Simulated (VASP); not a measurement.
**Workfunction calculation of Cu (part 1 of 2)**

The run: workfunction calculation of Cu (slab, 11 atoms in the cell). Method and program: Kohn-Sham DFT of a periodic cell, LDA, VASP PAW LDA potentials, recommended, no spin polarisation (VASP 6.6.1).

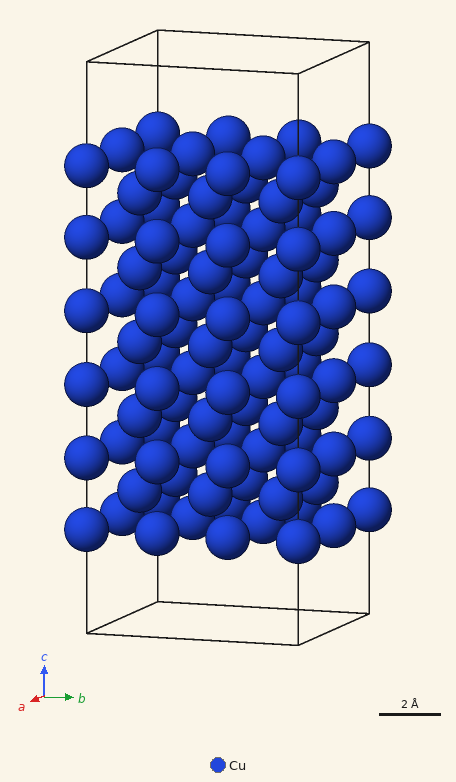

Figure 1. The input geometry (spheres-only view of the 2 × 3 repeat of the cell, with the vacuum cut short, seen slightly off an axis).

INCAR
```
PREC = Accurate
ENCUT = 520
EDIFF = 1E-6
ISMEAR = 1
SIGMA = 0.2
LREAL = F
LASPH = T
NELM = 100
ALGO = Fast
ISIF = 2
LWAVE = F
LCHARG = T
GGA = CA
LVHAR = T
LVACPOTAV = T
KPAR = 8
```

KPOINTS
```
regular mesh
0
Gamma
  12 18 1
```

POSCAR
```
Cu                                      
1.0
    3.5230000000      0.0000000000      0.0000000000
    0.0000000000      2.4911371901      0.0000000000
    0.0000000000      0.0000000000     27.4556859506
  Cu            
    11
Direct
     0.0000000000000000    0.0000000000000000    0.2768180420305337
     0.5000000000000000    0.5000000000000000    0.3175777930491093
     0.0000000000000000    0.0000000000000000    0.3646483240815112
     0.5000000000000000    0.5000000000000000    0.4094538039148904
     0.0000000000000000    0.0000000000000000    0.4547521912386157
     0.5000000000000000    0.5000000000000000    0.5000000000000000
     0.0000000000000000    0.0000000000000000    0.5452478087613843
     0.5000000000000000    0.5000000000000000    0.5905461960851094
     0.0000000000000000    0.0000000000000000    0.6353516759184888
     0.5000000000000000    0.5000000000000000    0.6824222069508906
     0.0000000000000000    0.0000000000000000    0.7231819579694663
```

Hardware: 8 threads of Intel Xeon (Granite Rapids), 192 GiB of memory available, shared host.

Run as:
```bash
cat potpaw_LDA.64/Cu/POTCAR > POTCAR
mpirun -np 8 vasp_std > vasp.out
```

OSZICAR
```
N       E                     dE             d eps       ncg     rms          rms(c)
DAV:   1     0.120437739553E+04    0.12044E+04   -0.53007E+04 10080   0.253E+03
DAV:   2     0.132183253590E+03   -0.10722E+04   -0.10438E+04 10080   0.515E+02
DAV:   3    -0.506975004372E+02   -0.18288E+03   -0.17211E+03 10296   0.255E+02
DAV:   4    -0.597830049622E+02   -0.90855E+01   -0.89314E+01 11256   0.800E+01
DAV:   5    -0.600190073797E+02   -0.23600E+00   -0.23581E+00 12520   0.115E+01    0.259E+01
RMM:   6    -0.527823762277E+02    0.72366E+01   -0.10875E+02 10660   0.110E+02    0.124E+01
RMM:   7    -0.496607921044E+02    0.31216E+01   -0.22186E+01 10637   0.536E+01    0.336E+00
RMM:   8    -0.496747349285E+02   -0.13943E-01   -0.19489E+00 11544   0.833E+00    0.240E+00
RMM:   9    -0.495345360544E+02    0.14020E+00   -0.52178E-01 10959   0.605E+00    0.560E-01
RMM:  10    -0.495331008199E+02    0.14352E-02   -0.22478E-01 12915   0.267E+00    0.408E-01
RMM:  11    -0.495306317420E+02    0.24691E-02   -0.29369E-02 11405   0.119E+00    0.311E-01
RMM:  12    -0.495282024551E+02    0.24293E-02   -0.12165E-02 11347   0.836E-01    0.173E-01
RMM:  13    -0.495275960969E+02    0.60636E-03   -0.51952E-03 12712   0.378E-01    0.686E-02
RMM:  14    -0.495275808005E+02    0.15296E-04   -0.91514E-04 11936   0.206E-01    0.503E-02
RMM:  15    -0.495276596799E+02   -0.78879E-04   -0.41270E-04 11322   0.159E-01    0.246E-02
RMM:  16    -0.495278312070E+02   -0.17153E-03   -0.20888E-04 11959   0.890E-02    0.195E-02
RMM:  17    -0.495280704532E+02   -0.23925E-03   -0.15392E-04 11573   0.816E-02    0.203E-02
RMM:  18    -0.495281157304E+02   -0.45277E-04   -0.46848E-05 11409   0.440E-02    0.146E-02
RMM:  19    -0.495281549512E+02   -0.39221E-04   -0.26664E-05 11194   0.399E-02    0.392E-03
RMM:  20    -0.495281936614E+02   -0.38710E-04   -0.14327E-05 10107   0.162E-02    0.501E-03
RMM:  21    -0.495282093899E+02   -0.15729E-04   -0.34911E-06  7771   0.165E-02    0.264E-03
RMM:  22    -0.495282352567E+02   -0.25867E-04   -0.44326E-06  7664   0.111E-02    0.389E-03
RMM:  23    -0.495282362283E+02   -0.97165E-06   -0.15249E-06  6822   0.950E-03
   1 F= -.49528236E+02 E0= -.49531184E+02  d E =0.884197E-02
```

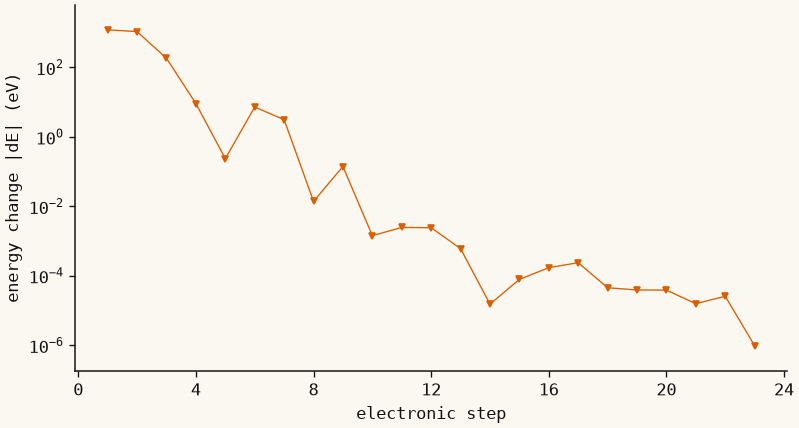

Figure 2. Convergence of the self-consistent field: energy change |dE| against the electronic step. It takes 23 electronic steps. The density is held fixed in the first few steps, and dE rises again when its update begins.

Parts of OUTCAR
```
PREC = Accurate
   ENCUT = 520
   EDIFF = 1E-6
   ISMEAR = 1
   LREAL = F
   LASPH = T
   NELM = 100
   ISIF = 2
   GGA = CA

 ion  position               nearest neighbor table
   1  0.000  0.000  0.277-   3 2.41   2 2.43   2 2.43   2 2.43   2 2.43
   2  0.500  0.500  0.318-   1 2.43   1 2.43   1 2.43   1 2.43   3 2.51   3 2.51   3 2.51   3 2.51
                             4 2.52
   3  0.000  0.000  0.365-   1 2.41   5 2.47   4 2.48   4 2.48   4 2.48   4 2.48   2 2.51   2 2.51
                             2 2.51   2 2.51
   4  0.500  0.500  0.409-   3 2.48   3 2.48   3 2.48   3 2.48   6 2.49   5 2.49   5 2.49   5 2.49
                             5 2.49   2 2.52
   5  0.000  0.000  0.455-   3 2.47   7 2.48   6 2.49   6 2.49   6 2.49   6 2.49   4 2.49   4 2.49
                             4 2.49   4 2.49
   6  0.500  0.500  0.500-   4 2.49   8 2.49   7 2.49   5 2.49   5 2.49   7 2.49   5 2.49   7 2.49
                             5 2.49   7 2.49
   7  0.000  0.000  0.545-   9 2.47   5 2.48   6 2.49   6 2.49   6 2.49   6 2.49   8 2.49   8 2.49
                             8 2.49   8 2.49
   8  0.500  0.500  0.591-   9 2.48   9 2.48   9 2.48   9 2.48   6 2.49   7 2.49   7 2.49   7 2.49
                             7 2.49  10 2.52
   9  0.000  0.000  0.635-  11 2.41   7 2.47   8 2.48   8 2.48   8 2.48   8 2.48  10 2.51  10 2.51
                            10 2.51  10 2.51
  10  0.500  0.500  0.682-  11 2.43  11 2.43  11 2.43  11 2.43   9 2.51   9 2.51   9 2.51   9 2.51
                             8 2.52
  11  0.000  0.000  0.723-   9 2.41  10 2.43  10 2.43  10 2.43  10 2.43

  LATTYP: Found a simple orthorhombic cell.
 ALAT       =     2.4911371901
 B/A-ratio  =     1.4142135624
 C/A-ratio  =    11.0213464195

  Lattice vectors:

 A1 = (   0.0000000000,  -2.4911371901,   0.0000000000)
 A2 = (   3.5230000000,   0.0000000000,   0.0000000000)
 A3 = (   0.0000000000,   0.0000000000,  27.4556859506)

Analysis of symmetry for initial positions (statically):
=====================================================================
 Subroutine PRICEL returns:
 Original cell was already a primitive cell.

 Routine SETGRP: Setting up the symmetry group for a
 simple orthorhombic supercell.

 Subroutine GETGRP returns: Found  8 space group operations
 (whereof  8 operations were pure point group operations)
 out of a pool of  8 trial point group operations.

The static configuration has the point symmetry D_2h.

Analysis of symmetry for dynamics (positions and initial velocities):
=====================================================================
 Subroutine PRICEL returns:
 Original cell was already a primitive cell.

 Routine SETGRP: Setting up the symmetry group for a
 simple orthorhombic supercell.

 Subroutine GETGRP returns: Found  8 space group operations
 (whereof  8 operations were pure point group operations)
 out of a pool of  8 trial point group operations.

The dynamic configuration has the point symmetry D_2h.

 Subroutine INISYM returns: Found  8 space group operations
 (whereof  8 operations are pure point group operations),
 and found     1 'primitive' translations

----------------------------------------------------------------------------------------

                                     Primitive cell

  volume of cell :     240.9587

  direct lattice vectors                    reciprocal lattice vectors
     3.523000000  0.000000000  0.000000000     0.283848992  0.000000000  0.000000000
     0.000000000  2.491137190  0.000000000     0.000000000  0.401423095  0.000000000
     0.000000000  0.000000000 27.455685951     0.000000000  0.000000000  0.036422328

  length of vectors
     3.523000000  2.491137190 27.455685951     0.283848992  0.401423095  0.036422328

  position of ions in fractional coordinates (direct lattice)
     0.000000000  0.000000000  0.276818042
     0.500000000  0.500000000  0.317577793
     0.000000000  0.000000000  0.364648324
     0.500000000  0.500000000  0.409453804
     0.000000000  0.000000000  0.454752191
     0.500000000  0.500000000  0.500000000
     0.000000000  0.000000000  0.545247809
     0.500000000  0.500000000  0.590546196
     0.000000000  0.000000000  0.635351676
     0.500000000  0.500000000  0.682422207
     0.000000000  0.000000000  0.723181958

  ion indices of the primitive-cell ions
   primitive index   ion index
                 1           1
                 2           2
                 3           3
                 4           4
                 5           5
                 6           6
                 7           7
                 8           8
                 9           9
                10          10
                11          11

----------------------------------------------------------------------------------------

 KPOINTS: regular mesh

Automatic generation of k-mesh.
 Grid dimensions read from file:
 generate k-points for:   12   18    1

 Generating k-lattice:

  Cartesian coordinates                     Fractional coordinates (reciprocal lattice)
     0.023654083  0.000000000  0.000000000     0.083333333  0.000000000  0.000000000
     0.000000000  0.022301283  0.000000000     0.000000000  0.055555556  0.000000000
     0.000000000  0.000000000  0.036422328     0.000000000  0.000000000  1.000000000

  Length of vectors
     0.023654083  0.022301283  0.036422328

  Shift w.r.t. Gamma in fractional coordinates (k-lattice)
     0.000000000  0.000000000  0.000000000

 Subroutine IBZKPT returns following result:
 ===========================================

 Found     70 irreducible k-points:

 Following reciprocal coordinates:
            Coordinates               Weight
  0.000000  0.000000  0.000000      1.000000
  0.083333  0.000000  0.000000      2.000000
  0.166667  0.000000  0.000000      2.000000
  0.250000  0.000000  0.000000      2.000000
  0.333333  0.000000  0.000000      2.000000
  0.416667  0.000000  0.000000      2.000000
  0.500000  0.000000  0.000000      1.000000
  0.000000  0.055556  0.000000      2.000000
  0.083333  0.055556  0.000000      4.000000
  0.166667  0.055556  0.000000      4.000000
  0.250000  0.055556  0.000000      4.000000
  0.333333  0.055556  0.000000      4.000000
  0.416667  0.055556  0.000000      4.000000
  0.500000  0.055556  0.000000      2.000000
  0.000000  0.111111  0.000000      2.000000
  0.083333  0.111111  0.000000      4.000000
  0.166667  0.111111  0.000000      4.000000
  0.250000  0.111111  0.000000      4.000000
  0.333333  0.111111  0.000000      4.000000
  0.416667  0.111111  0.000000      4.000000
  0.500000  0.111111  0.000000      2.000000
  0.000000  0.166667  0.000000      2.000000
  0.083333  0.166667  0.000000      4.000000
  0.166667  0.166667  0.000000      4.000000
 [... further k-points ...]
   k-points           NKPTS =     70   k-points in BZ     NKDIM =     70   number of bands    NBANDS=     72
   number of dos      NEDOS =    301   number of ions     NIONS =     11
   total plane-waves  NPLWV = 117600
   dimension x,y,z NGX =    28 NGY =   20 NGZ =  210
   dimension x,y,z NGXF=    56 NGYF=   40 NGZF=  420
   ions per type =              11
   NGX,Y,Z   is equivalent  to a cutoff of  13.21, 13.35, 12.72 a.u.
   NGXF,Y,Z  is equivalent  to a cutoff of  26.43, 26.69, 25.43 a.u.
 SYSTEM =  unknown system
   PREC   = accura    normal or accurate (medium, high low for compatibility)
   ISTART =      0    job   : 0-new  1-cont  2-samecut
   ICHARG =      2    charge: 1-file 2-atom 10-const
   ISPIN  =      1    spin polarized calculation?
   LNONCOLLINEAR =      F non collinear calculations
   LSORBIT =      F    spin-orbit coupling
   LASPH  =      T    aspherical Exc in radial PAW
   ENCUT  =  520.0 eV  38.22 Ry    6.18 a.u.   6.55  4.63 51.05*2*pi/ulx,y,z
   NELM   =    100;   NELMIN=  2; NELMDL= -5     # of ELM steps
   EDIFF  = 0.1E-05   stopping-criterion for ELM
   LREAL  =      F    real-space projection
   EDIFFG = 0.1E-04   stopping-criterion for IOM
   NSW    =      0    number of steps for IOM
   IBRION =     -1    ionic relax: 0-MD 1-quasi-New 2-CG
   NFREE  =      0    steps in history (QN), initial steepest desc. (CG)
   ISIF   =      2    stress and relaxation
   ISYM   =      2    0-nonsym 1-usesym 2-fastsym
   POTIM  = 0.5000    time-step for ionic-motion
   TEBEG  =    0.0;   TEEND  =   0.0 temperature during run
   PSTRESS=    0.0 pullay stress
   NELECT =     121.0000    total number of electrons
   NUPDOWN=      -1.0000    fix difference up-down
   EMIN   =  10.00;   EMAX   =-10.00  energy-range for DOS
   EFERMI =   0.00;   METHOD = LEGACY
   ISMEAR =     1;   SIGMA  =   0.20  broadening in eV -4-tet -1-fermi 0-gaus
   EFERMI_NEDOS =   21; number of points for ismear=-14 and -15
   IALGO  =     68    algorithm
   IMIX   =      4    mixing-type and parameters
     AMIX     =   0.40;   BMIX     =  1.00
     AMIX_MAG =   1.60;   BMIX_MAG =  1.00
  volume/ion in A,a.u.               =      21.91       147.82
  Fermi-wavevector in a.u.,A,eV,Ry     =   1.301235  2.458978 23.037557  1.693213
  Thomas-Fermi vector in A             =   2.432382
   LORBIT       =      0    0 simple, 1 ext, 2 COOP (PROOUT), +10 PAW based schemes
   GGA     = CA    functional components
   LHFCALC =     F    Hartree Fock is set to
   AEXX    =    0.0000 exact exchange contribution
   IVDW    =     0    specifies the selected vdW correction
   LEPSILON=     F    determine dielectric tensor
   LRPA    =     F    only Hartree local field effects (RPA)
 non-spin polarized calculation
 RMM-DIIS sequential band-by-band and
 Methfessel and Paxton  Order N= 1 SIGMA  =   0.20
  energy-cutoff  :      520.00
  volume of cell :      240.96
 maximum number of plane-waves:      6550
 NGX is ok and might be reduce to    28
   NGX = 13   NGY =  9   NGZ =103

 number of electron     121.0000069 magnetization

 Free energy of the ion-electron system (eV)
  ---------------------------------------------------
  ext. energy  EPLUGINS =         0.00000000
  ---------------------------------------------------
  free energy    TOTEN  =       -49.52823623 eV

  energy without entropy =      -49.53707820  energy(sigma->0) =      -49.53118355

 E-fermi :   1.8595     XC(G=0):  -7.5251     alpha+bet : -7.2133

 val. band max:        1.8567699642   @ k =   0.0000   0.5000   0.0000
 cond. band min:       1.8718700967   @ k =   0.1667   0.5000   0.0000
 fundamental gap:      0.0151001325
 Fermi energy:         1.8594894697

 k-point     1 :       0.0000    0.0000    0.0000
  band No.  band energies     occupation
      1      -7.9414      2.00000
      2      -7.3777      2.00000
      3      -6.4957      2.00000
      4      -5.3797      2.00000
      5      -4.1623      2.00000
      6      -3.4645      2.00000
      7      -3.2286      2.00000
      8      -3.0954      2.00000
      9      -3.0051      2.00000
     10      -2.8733      2.00000
     11      -2.8042      2.00000
     12      -2.6753      2.00000
     13      -2.5630      2.00000
     14      -2.3113      2.00000
     15      -2.0970      2.00000
     16      -2.0210      2.00000
     17      -2.0164      2.00000
     18      -1.9354      2.00000
     19      -1.8518      2.00000
     20      -1.8058      2.00000
     21      -1.6757      2.00000
     22      -1.5965      2.00000
     23      -1.5803      2.00000
     24      -1.4575      2.00000
     25      -1.4546      2.00000
     26      -1.4103      2.00000
     27      -1.3991      2.00000
     28      -1.3444      2.00000
     29      -1.3340      2.00000
     30      -1.1599      2.00000
     31      -1.1528      2.00000
     32      -1.0669      2.00000
     33      -1.0586      2.00000
     34      -0.9616      2.00000
     35      -0.9085      2.00000
     36      -0.8934      2.00000
     37      -0.7686      2.00000
     38      -0.7660      2.00000
     39      -0.7414      2.00000
     40      -0.7270      2.00000
     41      -0.6093      2.00000
     42      -0.6001      2.00000
     43      -0.5306      2.00000
     44      -0.4805      2.00000
     45      -0.4685      2.00000
     46      -0.4541      2.00000
     47      -0.3589      2.00000
     48      -0.3254      2.00000
     49      -0.2145      2.00000
     50      -0.1949      2.00000
     51      -0.1248      2.00000
     52      -0.1078      2.00000
     53       0.0307      2.00000
     54       0.0981      2.00000
     55       0.1361      2.00000
     56       0.1530      2.00000
     57       0.1896      2.00000
     58       0.2946      2.00000
     59       0.3673      2.00000
     60       0.3706      2.00000
     61       0.9482      2.00000
     62       1.9978      0.08633
     63       3.5770     -0.00000
     64       3.6751     -0.00000
     65       4.7168     -0.00000
     66       5.2322     -0.00000
     67       6.0965      0.00000
     68       6.4019      0.00000
     69       6.4916      0.00000
```

Cost: the VASP run behind this took 2.8 min of wall time on 8 MPI ranks of Intel Xeon 6975P-C (Granite Rapids). The machine was shared with other jobs, which can slow a run.
